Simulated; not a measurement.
## Geometry relaxation of TiPH$_{3}$Cl$_{3}$F

The run: geometry relaxation of TiPH$_{3}$Cl$_{3}$F. Method and program: RKS PBE/def2-SVP.

The input holds or restrains some coordinates. It belongs to a series of runs on one base structure; here: pulled along the bonds that form and break, towards end A.

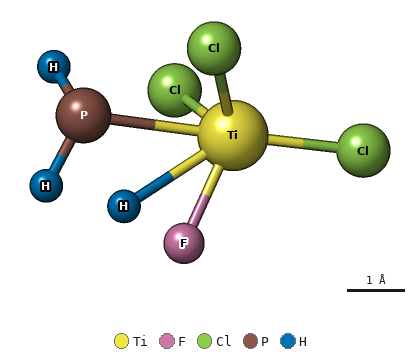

The structure as given in the input (ball-and-stick view, seen at a tilt). Sticks mark near contacts. Bond lengths as drawn: Cl–Ti 2.37 Å, F–Ti 2.18 Å, H–P 1.42 Å, H–Ti 2.40 Å and P–Ti 2.72 Å.

Input file
```yaml
crystal:
  periodic: [false, false, false]
  atoms:
    - { symbol: Ti, position_ang: [0.0, 0.0, 0.0] }
    - { symbol: F, position_ang: [0.0, 0.0, 2.18] }
    - { symbol: Cl, position_ang: [2.2349, 0.0, -0.7892] }
    - { symbol: Cl, position_ang: [-1.1163, 1.9339, -0.7892] }
    - { symbol: Cl, position_ang: [-1.1163, -1.9339, -0.7892] }
    - { symbol: P, position_ang: [-2.5812, 0.0, 0.8577] }
    - { symbol: H, position_ang: [-3.3476, -0.8853, 0.0544] }
    - { symbol: H, position_ang: [-2.631, -0.4268, 2.2111] }
    - { symbol: H, position_ang: [-1.2496, 0.0, 2.0441] }
basis:
  gaussian: { orbitals: def2-SVP }
hamiltonian:
  xc: pbe
relax:
  f_tol: 0.15
  max_steps: 25
  restrain:
    - { distance: [0, 5], at: 3.62, k: 30.0 }
    - { distance: [8, 1], at: 2.12, k: 30.0 }
    - { distance: [0, 1], at: 1.83, k: 30.0 }
    - { distance: [8, 5], at: 1.42, k: 30.0 }
```

Command:
```bash
dft run input.yaml --threads 4 --pin off --max-ram 5120MiB --backend cpu --events-out ev --progress --plain --runs-dir out
```

Output
```
The last accepted step is kept in [file] (removed where the run ends without a failure and the disk answers)
Engine: dft, aarch64-unknown-linux-gnu
Functional definition: PBE
  parameter kappa = 0.804
  parameter beta = 0.06672455060314922
  exchange = pbe_x(kappa = kappa, mu = beta*pi^2/3)
  correlation = pbe_c(beta = beta)
1494 factors; their error is unknown
mean field evaluation 1: about -72688.9635 eV, gradient 3.9e1 eV
mean field evaluation 2: about -72268.2976 eV, gradient 4.1e2 eV
mean field evaluation 4: about -72689.7807 eV, gradient 3.7e1 eV
mean field evaluation 8: about -72689.7832 eV, gradient 3.7e1 eV
mean field evaluation 16: about -72692.5685 eV, gradient 3.4e-3 eV
mean field evaluation 32: about -72625.3534 eV, gradient 1.4e2 eV
mean field evaluation 64: about -72684.8074 eV, gradient 2.3e1 eV
mean field -72692.56849793 eV, -2671.4026195062 hartree, gradient 6.1e-6 eV, S^2 0.000000; 8 other end points of the search recorded, 0 dependent functions left out
the calculation of the forces begins
reference -72692.56859394 eV, -2671.4026230347 hartree; 50, 50 occupied and 82, 82 virtual orbitals, 1494 factors
relax step   1: F+E_penalty+E_count = -72692.56849793 eV  Δ(F+E_penalty+E_count) = +0.000e0 eV  max|allowed force component| = 2.683e0 eV/Å  E_restraint = 27.14210772 eV  max|allowed force component, restraints' pulls added| = 3.148e1 eV/Å  Δτ_max = 0.0000 Å  (336 SCF iters, accepted)
  distance Ti 0 - P 5 = 2.7200 Å
  distance H 8 - F 1 = 1.2570 Å
  distance Ti 0 - F 1 = 2.1800 Å
  distance H 8 - P 5 = 1.7835 Å
these checks for a lower state are left out or cut short: starts, cluster_reference, orbital_swaps, neighbouring_geometries, increment
1494 factors; their error is unknown
mean field evaluation 96: about -72692.6522 eV, gradient 9.4e-1 eV
mean field -72692.63051146 eV, -2671.4048984616 hartree, gradient 1.7e-5 eV, S^2 0.000000; 0 other end points of the search recorded, 0 dependent functions left out
the calculation of the forces begins
reference -72692.63060472 eV, -2671.4049018886 hartree; 50, 50 occupied and 82, 82 virtual orbitals, 1494 factors
relax step   2: F+E_penalty+E_count = -72692.63051146 eV  Δ(F+E_penalty+E_count) = -6.201e-2 eV  max|allowed force component| = 3.233e0 eV/Å  E_restraint = 11.55083584 eV  max|allowed force component, restraints' pulls added| = 2.229e1 eV/Å  Δτ_max = 0.1939 Å  (66 SCF iters, accepted)
  distance Ti 0 - P 5 = 3.0553 Å
  distance H 8 - F 1 = 1.5414 Å
  distance Ti 0 - F 1 = 2.0761 Å
  distance H 8 - P 5 = 1.6562 Å
these checks for a lower state are left out or cut short: starts, cluster_reference, orbital_swaps, neighbouring_geometries, increment
1494 factors; their error is unknown
mean field -72693.41814421 eV, -2671.4338434313 hartree, gradient 1.2e-5 eV, S^2 0.000000; 0 other end points of the search recorded, 0 dependent functions left out
the calculation of the forces begins
reference -72693.41823685 eV, -2671.4338468355 hartree; 50, 50 occupied and 82, 82 virtual orbitals, 1494 factors
relax step   3: F+E_penalty+E_count = -72693.41814421 eV  Δ(F+E_penalty+E_count) = -7.876e-1 eV  max|allowed force component| = 3.944e0 eV/Å  E_restraint = 2.89225327 eV  max|allowed force component, restraints' pulls added| = 9.126e0 eV/Å  Δτ_max = 0.1950 Å  (51 SCF iters, accepted)
  distance Ti 0 - P 5 = 3.2870 Å
  distance H 8 - F 1 = 1.8809 Å
  distance Ti 0 - F 1 = 1.9428 Å
  distance H 8 - P 5 = 1.5295 Å
these checks for a lower state are left out or cut short: starts, cluster_reference, orbital_swaps, neighbouring_geometries, increment
1494 factors; their error is unknown
mean field evaluation 128: about -72694.9636 eV, gradient 8.1e-6 eV
mean field -72694.96361165 eV, -2671.4906383121 hartree, gradient 8.1e-6 eV, S^2 0.000000; 0 other end points of the search recorded, 0 dependent functions left out
the calculation of the forces begins
reference -72694.96370442 eV, -2671.4906417213 hartree; 50, 50 occupied and 82, 82 virtual orbitals, 1494 factors
relax step   4: F+E_penalty+E_count = -72694.96361165 eV  Δ(F+E_penalty+E_count) = -1.545e0 eV  max|allowed force component| = 3.365e0 eV/Å  E_restraint = 0.31461238 eV  max|allowed force component, restraints' pulls added| = 2.715e0 eV/Å  Δτ_max = 0.1947 Å  (43 SCF iters, accepted)
  distance Ti 0 - P 5 = 3.4938 Å
  distance H 8 - F 1 = 2.0816 Å
  distance Ti 0 - F 1 = 1.8182 Å
  distance H 8 - P 5 = 1.4787 Å
these checks for a lower state are left out or cut short: starts, cluster_reference, orbital_swaps, neighbouring_geometries, increment
1494 factors; their error is unknown
mean field -72696.33643959 eV, -2671.5410888082 hartree, gradient 7.5e-5 eV, S^2 0.000000; 0 other end points of the search recorded, 0 dependent functions left out
the calculation of the forces begins
reference -72696.33653312 eV, -2671.5410922455 hartree; 50, 50 occupied and 82, 82 virtual orbitals, 1494 factors
relax step   5: F+E_penalty+E_count = -72696.33643959 eV  Δ(F+E_penalty+E_count) = -1.373e0 eV  max|allowed force component| = 1.331e0 eV/Å  E_restraint = 0.08050329 eV  max|allowed force component, restraints' pulls added| = 1.814e0 eV/Å  Δτ_max = 0.1949 Å  (37 SCF iters, accepted)
  distance Ti 0 - P 5 = 3.5858 Å
  distance H 8 - F 1 = 2.1212 Å
  distance Ti 0 - F 1 = 1.8004 Å
  distance H 8 - P 5 = 1.4776 Å
these checks for a lower state are left out or cut short: starts, cluster_reference, orbital_swaps, neighbouring_geometries, increment
1494 factors; their error is unknown
mean field -72696.81669598 eV, -2671.5587379050 hartree, gradient 2.6e-5 eV, S^2 0.000000; 0 other end points of the search recorded, 0 dependent functions left out
the calculation of the forces begins
reference -72696.81679015 eV, -2671.5587413658 hartree; 50, 50 occupied and 82, 82 virtual orbitals, 1494 factors
relax step   6: F+E_penalty+E_count = -72696.81669598 eV  Δ(F+E_penalty+E_count) = -4.803e-1 eV  max|allowed force component| = 1.199e0 eV/Å  E_restraint = 0.04535864 eV  max|allowed force component, restraints' pulls added| = 1.635e0 eV/Å  Δτ_max = 0.1949 Å  (33 SCF iters, accepted)
  distance Ti 0 - P 5 = 3.6203 Å
  distance H 8 - F 1 = 2.1277 Å
  distance Ti 0 - F 1 = 1.7965 Å
  distance H 8 - P 5 = 1.4629 Å
these checks for a lower state are left out or cut short: starts, cluster_reference, orbital_swaps, neighbouring_geometries, increment
1494 factors; their error is unknown
mean field -72696.94934023 eV, -2671.5636124915 hartree, gradient 6.3e-5 eV, S^2 0.000000; 0 other end points of the search recorded, 0 dependent functions left out
the calculation of the forces begins
reference -72696.94943561 eV, -2671.5636159967 hartree; 50, 50 occupied and 82, 82 virtual orbitals, 1494 factors
relax step   7: F+E_penalty+E_count = -72696.94934023 eV  Δ(F+E_penalty+E_count) = -1.326e-1 eV  max|allowed force component| = 1.140e0 eV/Å  E_restraint = 0.02760424 eV  max|allowed force component, restraints' pulls added| = 6.786e-1 eV/Å  Δτ_max = 0.1997 Å  (33 SCF iters, accepted)
  distance Ti 0 - P 5 = 3.6231 Å
  distance H 8 - F 1 = 2.1258 Å
  distance Ti 0 - F 1 = 1.7947 Å
  distance H 8 - P 5 = 1.4435 Å
these checks for a lower state are left out or cut short: starts, cluster_reference, orbital_swaps, neighbouring_geometries, increment
1494 factors; their error is unknown
mean field -72696.99027738 eV, -2671.5651169039 hartree, gradient 6.3e-5 eV, S^2 0.000000; 0 other end points of the search recorded, 0 dependent functions left out
the calculation of the forces begins
reference -72696.99037264 eV, -2671.5651204045 hartree; 50, 50 occupied and 82, 82 virtual orbitals, 1494 factors
relax step   8: F+E_penalty+E_count = -72696.99027738 eV  Δ(F+E_penalty+E_count) = -4.094e-2 eV  max|allowed force component| = 1.166e0 eV/Å  E_restraint = 0.02356622 eV  max|allowed force component, restraints' pulls added| = 1.178e-1 eV/Å  Δτ_max = 0.1579 Å  (34 SCF iters, accepted)
  distance Ti 0 - P 5 = 3.6293 Å
  distance H 8 - F 1 = 2.1249 Å
  distance Ti 0 - F 1 = 1.7930 Å
  distance H 8 - P 5 = 1.4296 Å
1494 factors; their error is unknown
mean field evaluation 160: about -72696.7301 eV, gradient 1.2e1 eV
```

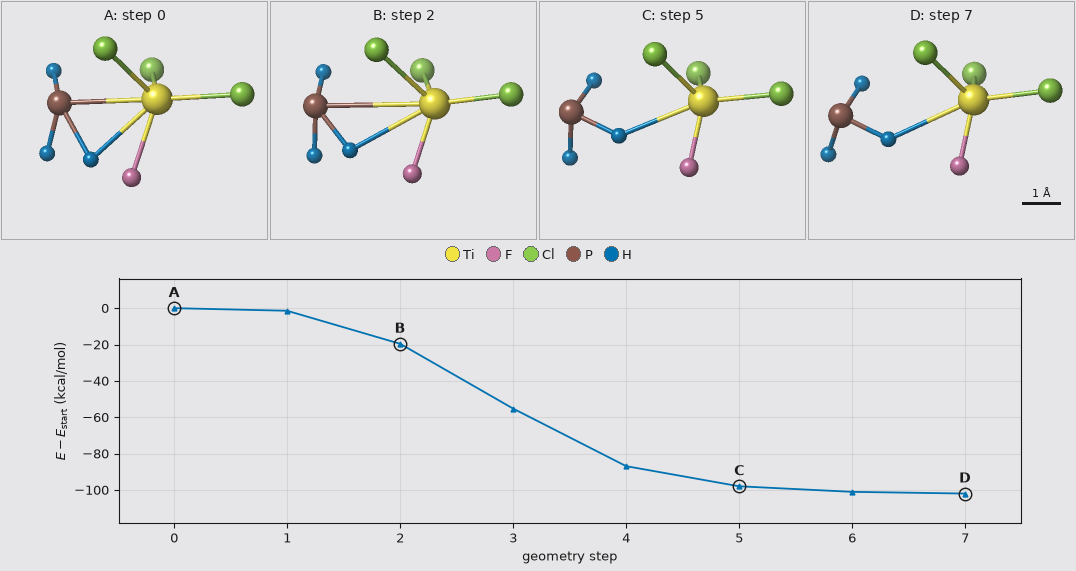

Frames of the restrained relaxation (ball-and-stick view, seen at a tilt) above the curves, on which the letters mark them (the first geometry is step 0 here and step 1 in the log).

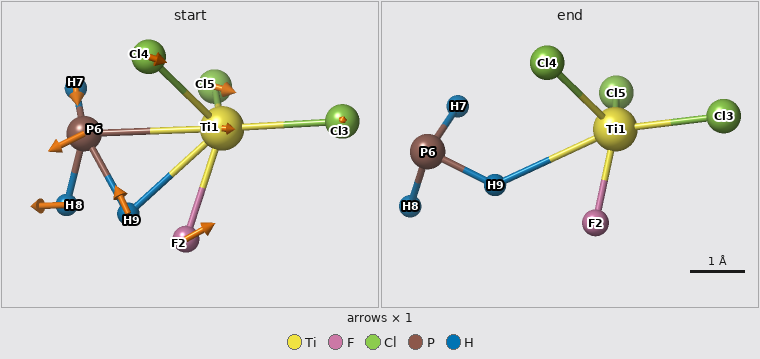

Before (left) and after (right) the restrained relaxation, at one scale (ball-and-stick view, seen at a tilt). The orange arrows give the displacements, at true length. H8 moves most after the best rigid fit: 0.85 Å. Largest moves by element: H 0.85 Å, P 0.77 Å, F 0.64 Å, Cl 0.47 Å, Ti 0.26 Å. Among the contacts that change: Ti1–P6 2.720 → 3.629 Å, Ti1–F2 2.180 → 1.793 Å, P6–H9 1.783 → 1.430 Å, Ti1–Cl3 2.370 → 2.172 Å. Bonds break: Ti1–P6 (2.72 → 3.63 Å). Among the angles that change: Ti1–H9–P6 79.7° → 129.9°, H7–P6–H9 141.2° → 92.4°, H8–P6–H9 52.6° → 90.7°. Over 7 geometry steps the energy falls by 102.0 kcal/mol. The largest force component goes from 2.7 to 1.2 eV/Å. (Atoms are counted from 1 in the order of the input.)

```
mean field -72696.99027738 eV, -2671.5651169039 hartree, gradient 6.3e-5 eV, S^2 0.000000; 1 other end points of the search recorded, 0 dependent functions left out
the calculation of the forces begins
reference -72696.99037264 eV, -2671.5651204045 hartree; 50, 50 occupied and 82, 82 virtual orbitals, 1494 factors
Total energy: -72696.99037264 eV, -2671.5651204045 hartree
Atom 0 at     0.246779    -0.017192    -0.058413 Å, force     0.355568    -0.040019     1.009011 eV/Å
Atom 1 at     0.444495    -0.024615     1.723643 Å, force     0.033293    -0.000835    -1.165543 eV/Å
Atom 2 at     2.250911     0.081508    -0.888621 Å, force     0.039705     0.007351    -0.015690 eV/Å
Atom 3 at    -0.810744     1.745281    -0.796476 Å, force    -0.004289    -0.032368     0.006768 eV/Å
Atom 4 at    -0.635039    -1.875508    -0.793627 Å, force     0.025881     0.016773    -0.001217 eV/Å
Atom 5 at    -3.070143     0.244245     1.391139 Å, force    -0.418194     0.035435     0.106296 eV/Å
Atom 6 at    -3.147783    -0.767034     0.372571 Å, force    -0.022840    -0.005694    -0.043657 eV/Å
Atom 7 at    -3.408749    -0.704400     2.424744 Å, force    -0.045412     0.006188    -0.008387 eV/Å
Atom 8 at    -1.676828     0.005614     1.604741 Å, force     0.036287     0.013169     0.112419 eV/Å
Dipole moment:     0.009690    -0.138094    -0.031799 e Å
```

Trajectory as extended XYZ (Å, eV, eV/Å), 8 frames, from step=1 to step=8
```
9
Properties=species:S:1:pos:R:3:forces:R:3 step=1 energy=-72692.56850
Ti    0.0000    0.0000    0.0000   -1.6175  -0.0876  -0.4219
F     0.0000    0.0000    2.1800   -1.5005   0.1705  -1.1065
Cl    2.2349    0.0000   -0.7892   -1.5209   0.0442   0.7668
Cl   -1.1163    1.9339   -0.7892    1.6837  -1.0483   0.0082
Cl   -1.1163   -1.9339   -0.7892    1.6510   0.9093  -0.0149
P    -2.5812    0.0000    0.8577   -0.6761   2.6834   0.0326
H    -3.3476   -0.8853    0.0544    0.1685  -1.0298   0.5626
H    -2.6310   -0.4268    2.2111   -0.5851  -0.9682   0.8723
H    -1.2496    0.0000    2.0441    2.3969  -0.6735  -0.6992
9
Properties=species:S:1:pos:R:3:forces:R:3 step=2 energy=-72692.63051
Ti    0.1652   -0.0010    0.0133   -3.0793   0.0690   1.2437
F     0.1173    0.0022    2.0888    0.4621  -0.0205  -2.2936
Cl    2.2345    0.0008   -0.7852   -0.5450   0.0520   0.2790
Cl   -1.0879    1.9131   -0.7860    1.7432  -1.4075   0.2872
Cl   -1.0884   -1.9146   -0.7863    1.8687   1.2365   0.3132
P    -2.7387    0.0432    0.9621   -0.4240   3.2325  -0.2023
H    -3.3471   -0.8990    0.0656    0.7170  -1.0299   0.6617
H    -2.6431   -0.4481    2.2461   -1.3948  -1.4598   1.9258
H    -1.4188   -0.0088    1.9612    0.6519  -0.6725  -2.2146
9
Properties=species:S:1:pos:R:3:forces:R:3 step=3 energy=-72693.41814
Ti    0.2662   -0.0047    0.0489   -3.9442   0.1630   1.7603
F     0.2792    0.0023    1.9917    0.7394  -0.0599  -2.9143
Cl    2.2334    0.0018   -0.7851    0.4339   0.0114  -0.1291
Cl   -1.0606    1.8878   -0.7781    1.8263  -1.4855   0.4255
Cl   -1.0572   -1.8928   -0.7779    1.9184   1.3310   0.4680
P    -2.8667    0.0954    1.0384   -0.9374   2.6296  -0.2581
H    -3.3272   -0.9125    0.0778    1.0880  -0.5179   0.9262
H    -2.6756   -0.4728    2.2777   -1.8849  -1.7795   2.0850
H    -1.5986   -0.0165    1.8863    0.7607  -0.2923  -2.3635
9
Properties=species:S:1:pos:R:3:forces:R:3 step=4 energy=-72694.96361
Ti    0.2976   -0.0081    0.0561   -3.3651   0.1569   0.5363
F     0.3814    0.0003    1.8723    0.4279  -0.0526  -1.7304
Cl    2.2515    0.0018   -0.7938    0.5489  -0.0016  -0.1916
Cl   -0.9889    1.8346   -0.7613    1.5430  -1.3324   0.4739
Cl   -0.9816   -1.8456   -0.7598    1.6091   1.1870   0.4947
P    -3.0208    0.1636    1.1359   -0.5462   0.8770  -0.0482
H    -3.2753   -0.9159    0.1220    0.8716   0.3138   1.1991
H    -2.7730   -0.5363    2.3341   -1.8036  -1.4104   1.1673
H    -1.6979   -0.0066    1.7742    0.7145   0.2622  -1.9012
9
Properties=species:S:1:pos:R:3:forces:R:3 step=5 energy=-72696.33644
Ti    0.2514   -0.0064    0.0114   -1.0559   0.0606   0.7798
F     0.4154   -0.0057    1.8043    0.1305  -0.0287  -1.3306
Cl    2.2582    0.0030   -0.8046    0.0681   0.0014  -0.0697
Cl   -0.8912    1.7668   -0.7429    0.6998  -0.4665   0.1228
Cl   -0.8753   -1.7900   -0.7404    0.7617   0.3966   0.1421
P    -3.1136    0.2037    1.2322    0.4843  -0.4598   0.2633
H    -3.2214   -0.8931    0.2076    0.3714   0.6248   1.0333
H    -2.9333   -0.6310    2.3918   -1.2670  -0.5873   0.2304
H    -1.6973    0.0407    1.6204   -0.1928   0.4590  -1.1713
9
Properties=species:S:1:pos:R:3:forces:R:3 step=6 energy=-72696.81670
Ti    0.2371   -0.0050   -0.0175    0.0420  -0.0407   1.1262
F     0.4273   -0.0115    1.7689    0.0364  -0.0055  -1.1994
Cl    2.2559    0.0042   -0.8173    0.0406   0.0109  -0.0779
Cl   -0.8259    1.7547   -0.7543    0.1738   0.0816  -0.0848
Cl   -0.7992   -1.7848   -0.7499    0.2507  -0.0931  -0.0667
P    -3.1259    0.2098    1.3056    0.3570  -0.7750   0.2917
H    -3.1902   -0.8721    0.2879    0.1563   0.5624   0.6876
H    -3.1034   -0.7169    2.4326   -0.5951   0.0280  -0.2364
H    -1.6828    0.1095    1.5237   -0.4617   0.2313  -0.4402
9
Properties=species:S:1:pos:R:3:forces:R:3 step=7 energy=-72696.94934
Ti    0.2171    0.0223   -0.0411    0.5955  -0.0553   0.8737
F     0.4268    0.0131    1.7413   -0.0472   0.0227  -1.1405
Cl    2.2458    0.0034   -0.8335   -0.0449   0.0234   0.0282
Cl   -0.6961    1.8280   -0.8670   -0.0679  -0.0588   0.0952
Cl   -0.6875   -1.8032   -0.8270   -0.0158  -0.0093   0.0142
P    -3.1131    0.1963    1.3753   -0.2029  -0.3455   0.1528
H    -3.2118   -0.8739    0.3908    0.0947   0.2479   0.2502
H    -3.2971   -0.7289    2.4801   -0.1543   0.1115  -0.1609
H    -1.6912    0.0309    1.5608   -0.1573   0.0634  -0.1129
9
Properties=species:S:1:pos:R:3:forces:R:3 step=8 energy=-72696.99028
Ti    0.2468   -0.0172   -0.0584    0.3556  -0.0400   1.0090
F     0.4445   -0.0246    1.7236    0.0333  -0.0008  -1.1655
Cl    2.2509    0.0815   -0.8886    0.0397   0.0074  -0.0157
Cl   -0.8107    1.7453   -0.7965   -0.0043  -0.0324   0.0068
Cl   -0.6350   -1.8755   -0.7936    0.0259   0.0168  -0.0012
P    -3.0701    0.2442    1.3911   -0.4182   0.0354   0.1063
H    -3.1478   -0.7670    0.3726   -0.0228  -0.0057  -0.0437
H    -3.4087   -0.7044    2.4247   -0.0454   0.0062  -0.0084
H    -1.6768    0.0056    1.6047    0.0363   0.0132   0.1124
```

Key numbers

```json
{"quantity": "outcome", "value": "converged under the restraints of the input"}
{"quantity": "total energy", "value": "−72696.9904 eV"}
{"quantity": "mean-field energy", "value": "−72696.9904 eV"}
{"quantity": "largest force (length of the vector) at the end, held atoms and coordinates included", "value": "1.166 eV/Å"}
{"quantity": "hardware", "value": "4 threads of Arm Neoverse V1, 24 GiB of memory available, shared host"}
{"quantity": "wall time", "value": "32 s (CPU time 2 min)"}
{"quantity": "peak memory", "value": "0.24 GiB"}
```
